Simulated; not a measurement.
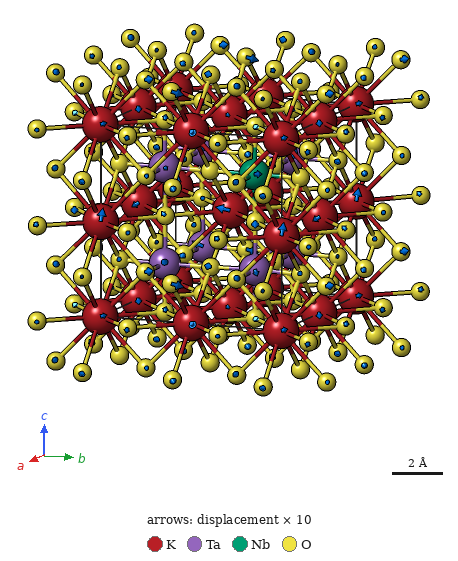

This is a relaxation of a crystal of K₈Ta₇NbO₂₄ (a generated structure). The starting structure is drawn; blue arrows show the displacements, 10 times their true length.

Style: ball-and-stick. Shown: the cell of the calculation, slightly off an axis.

Theory: DFT, PBEsol, PAW, plane waves. Settings: plane-wave cutoff 420 eV; k-point mesh 1 × 1 × 1; mesh shifted by (0.25, 0.25, 0.25); no spin polarisation; cell relaxed at fixed shape; force threshold 0.03 eV/Å; at most 80 steps.

Q: What did the optimiser do to the structure, and how much energy did it gain?

A: The largest move is that of a K atom, 0.066 Å roughly along [1 −3 1]. Largest moves by element: K 0.066 Å, O 0.059 Å, Ta 0.055 Å, Nb 0.036 Å. The cell doesn't change. Near-neighbour distances that change, for instance: O–Ta 1.900 → 1.992 Å, K–Ta 3.370 → 3.452 Å, K–Ta 3.520 → 3.450 Å, K–O 2.885 → 2.818 Å. Among the angles between lasting bonds that change: K–O–Ta 94.2° → 90.0°, O–Ta–O 175.9° → 180.0°, O–Ta–O 93.9° → 90.0°. The space group (tolerance 0.01 Å) goes from P1 (No. 1) to Pm-3m (No. 221). After 4 geometry steps the energy has fallen by 8.2 meV per atom. Largest force component: 1.9 eV/Å at the start, 0.0079 eV/Å at the end. The pressure goes from 0.29 to 0.01 GPa. Cost: 21 s on 1 × NVIDIA H100 80GB HBM3 with 2 threads of AMD EPYC 7R13 Processor, peak memory 1.3 GiB.
